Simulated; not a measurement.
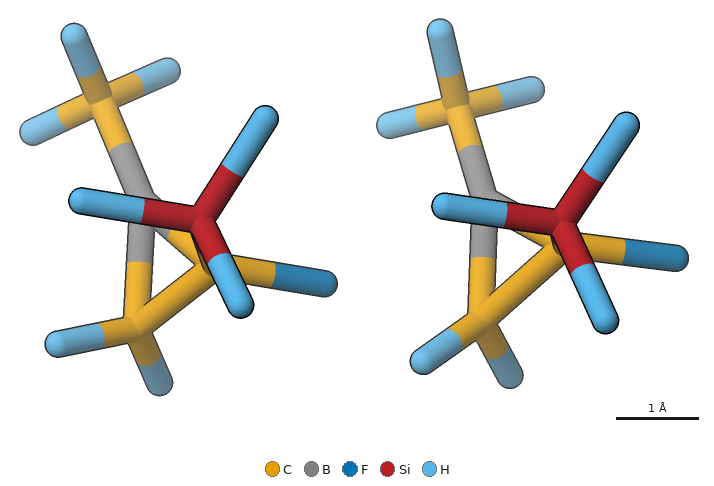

Two geometries of C3H8BFSi, drawn at one scale. One is the start of a relaxation, the other its converged end. Style: stick. Shown from a free direction.

The calculation used RKS B3LYP/cc-pVDZ. Set-up: no spin polarisation; force threshold 0.015 eV/Å; at most 40 steps.

> Which one is relaxed?

The right one is the relaxed one. The run was meant to prepare an end point of a later path (torsion) calculation, from a guessed geometry; whether the relaxed structure still is that end point isn't judged here. The largest move after the best rigid fit is that of the F atom, 0.32 Å. Largest moves by element: F 0.32 Å, C 0.28 Å, H 0.27 Å, B 0.19 Å, Si 0.10 Å. Near-neighbour distances that change, for instance: C–C 1.440 → 1.554 Å, B–C 1.638 → 1.547 Å, B–C 1.611 → 1.535 Å, C–H 1.155 → 1.095 Å. Bond angles that change, for instance: B–C–H 110.0° → 128.3°, B–C–Si 116.4° → 126.6°, B–C–H 105.5° → 115.2°. Over 7 accepted moves (9 points after the start) the energy falls by 0.824 eV. The largest force component goes from 3.4 to 0.013 eV/Å. The line search rejected the trial steps at points 5, 8 of the run, counted from 0.

Run time: the B3LYP/cc-pVDZ relaxation behind this (14 atoms in its input) took 46 s on 2 threads of Arm Neoverse V2, with a peak memory of 0.32 GiB. The command was `dft run input.yaml --threads 2 --pin off --max-ram 3072MiB --backend cpu --events-out ev --progress --plain --runs-dir out`. The host was shared, so the time is rough. The program was a development build.
